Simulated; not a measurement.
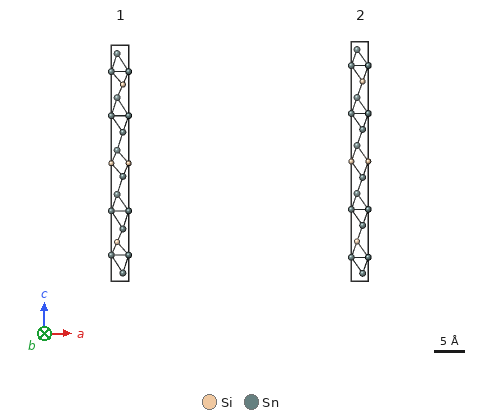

Two geometries of a crystal of SiSn₄ (a generated structure, set up in R-3m) (coarse preliminary run), drawn at one scale. One is the start of a relaxation, the other its converged end. A ball-and-stick model of the conventional cell (3 times the calculation's cell), seen along the b axis. Lengths and directions refer to the drawn axes.

Method: DFT PBE, scalar-relativistic, plane waves, PAW. Set-up: plane-wave cutoff 420 eV; k-point mesh 6 × 6 × 6; occupations gaussian; smearing width 0.1 eV; no spin polarisation; cell and atoms relaxed; force threshold 0.04 eV/Å; at most 70 steps.

**Which of the two is the end point?**

Structure 1 is the relaxed one. The largest moves relative to the cell, 0.45 Å, are those of Sn atoms. Si stays in place. The volume changes by +2.5 %, with a = b 3.304 → 3.371 Å (+2.0 %), c 40.462 → 39.837 Å (−1.5 %). Near-neighbour distances that change, for instance: Si–Sn 3.304 → 2.940 Å, Sn–Sn 3.304 → 3.611 Å, Sn–Sn 3.304 → 3.400 Å, Sn–Sn 3.304 → 3.371 Å. The space group stays R-3m (No. 166). The energy falls by 0.537 eV per cell of the calculation in 4 accepted moves (5 points after the start). The largest force component goes from 0.85 to 0.029 eV/Å. The pressure goes from 1.55 to 0.07 GPa. The SCF was repeated once at an unchanged geometry on a basis and grid sized afresh for the cell, which shifted the energy by 0.7 meV per cell of the calculation at most.

Run time: the PBE cell relaxation behind this (5 atoms in its input) took 42 s on one thread of Intel Xeon Platinum 8488C (Sapphire Rapids), with a peak memory of 0.51 GiB. Launch command: `dft run input.yaml --threads 1 --pin off --max-ram 2560MiB --backend cpu --events-out ev --progress --plain --runs-dir out`. The host was shared, and the program was a development build.
